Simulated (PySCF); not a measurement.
**RaN$_{3}$H$_{9}$ (charge +2): single-point calculation**

RaN$_{3}$H$_{9}$, charge +2, computed with RKS B3LYP, Ra CRENBL with ECP78, N def2-SVP, H def2-SVP; non-relativistic Hamiltonian with a scalar-relativistic core potential; density fitting (PySCF 2.14.0).

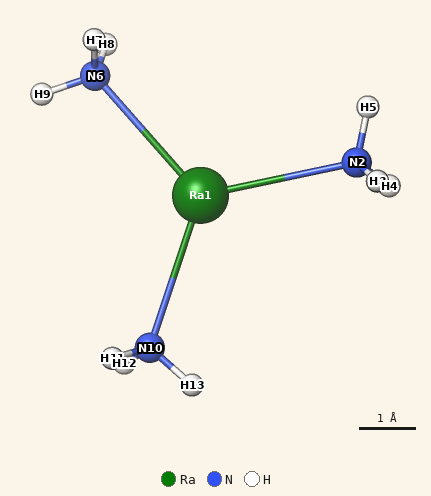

**Figure 1.** The input geometry (ball-and-stick view, seen on its broad side; atoms are numbered from 1 in the order of the input). Sticks mark near contacts. Bond lengths as drawn: H–N 1.02 Å and N–Ra 2.89 Å.

### The input
```python
mol = gto.M(atom='''
Ra     0.00000     0.00000     0.00000
N      2.89000     0.00000     0.00000
H      3.28800    -0.46960     0.81330
H      3.28800    -0.46960    -0.81330
H      3.28800     0.93920    -0.00000
N     -1.44500     2.50280     0.00000
H     -1.23730     3.08220     0.81330
H     -1.23730     3.08220    -0.81330
H     -2.45730     2.37790    -0.00000
N     -1.44500    -2.50280     0.00000
H     -2.05060    -2.61270     0.81330
H     -2.05060    -2.61270    -0.81330
H     -0.83060    -3.31700    -0.00000''',
    basis={'Ra': 'CRENBL', 'N': 'def2-SVP', 'H': 'def2-SVP'},
    ecp={'Ra': 'CRENBL'},
    charge=2, spin=0)
mf = dft.RKS(mol, xc='B3LYP')
mf.grids.atom_grid = (50, 194)  # f atoms: at least (60, 302), unpruned
mf = mf.density_fit()  # Ra AutoAux, N def2-universal-JKFIT, H def2-universal-JKFIT
mf.conv_tol = 1e-08; mf.max_cycle = 55
mf.kernel(dm0)
```

The script is an equivalent of the set-up of the self-consistent field. The run itself was carried out by a driver, which started from the orbitals of the step before it where there was one and computed the further properties.

Hardware: 2 threads of Arm Neoverse V1, 24 GiB of memory available, shared host.

Launched with:
```bash
OMP_NUM_THREADS=2 python <driver script>
```

### The program's output
```
init E= -192.859458992008
  HOMO = -0.71607814461449  LUMO = -0.419421916721575  gap/eV = 8.07243
cycle= 1 E= -193.098648566476  delta_E= -0.239  |g|= 0.795  |ddm|= 4.33
  HOMO = -0.493339485798866  LUMO = -0.307785872808486  gap/eV = 5.04917
cycle= 2 E= -193.008178082754  delta_E= 0.0905  |g|= 1.03  |ddm|= 1.99
  HOMO = -0.606174467231954  LUMO = -0.327887124743386  gap/eV = 7.57258
cycle= 3 E= -193.238131191036  delta_E= -0.23  |g|= 0.084  |ddm|= 2.06
  HOMO = -0.605355090485022  LUMO = -0.335391520043217  gap/eV = 7.34608
cycle= 4 E= -193.239902521372  delta_E= -0.00177  |g|= 0.00349  |ddm|= 0.386
  HOMO = -0.605368198340883  LUMO = -0.335465978194284  gap/eV = 7.34441
cycle= 5 E= -193.239904768443  delta_E= -2.25e-06  |g|= 0.000683  |ddm|= 0.0131
  HOMO = -0.60547486949815  LUMO = -0.335451356963622  gap/eV = 7.34771
cycle= 6 E= -193.239904878798  delta_E= -1.1e-07  |g|= 2.97e-05  |ddm|= 0.00235
  HOMO = -0.60547809368699  LUMO = -0.335458766489943  gap/eV = 7.34760
cycle= 7 E= -193.239904879068  delta_E= -2.7e-10  |g|= 1.3e-05  |ddm|= 0.0002
  HOMO = -0.605479633054976  LUMO = -0.335458036208506  gap/eV = 7.34766
```

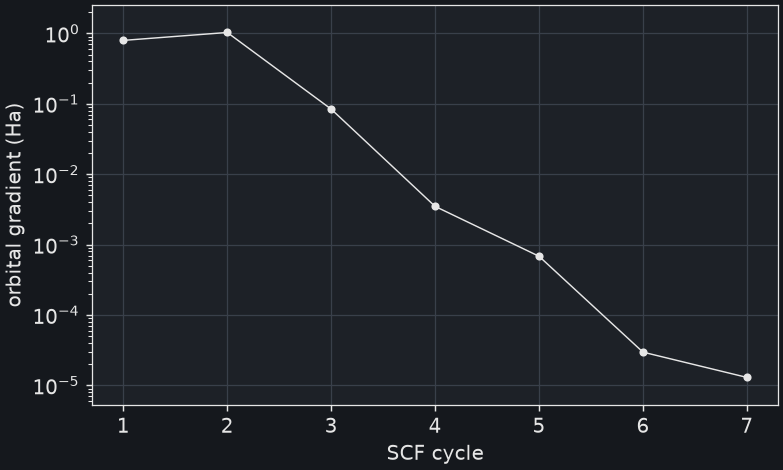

**Figure 2.** Convergence of the self-consistent field: orbital gradient against the SCF cycle. The residual falls almost steadily, with no more than small rises.

```
Extra cycle  E= -193.239904879039  delta_E= 2.95e-11  |g|= 1.78e-05  |ddm|= 5.21e-05
converged SCF energy = -193.239904879039
```

### Summary

| quantity | value |
| --- | --- |
| outcome | converged |
| total energy | −193.239905 hartree |
| HOMO | −16.48 eV |
| LUMO | −9.13 eV |
| wall time | 3.1 s (CPU time 6.2 s) |
| peak memory | 0.75 GiB |
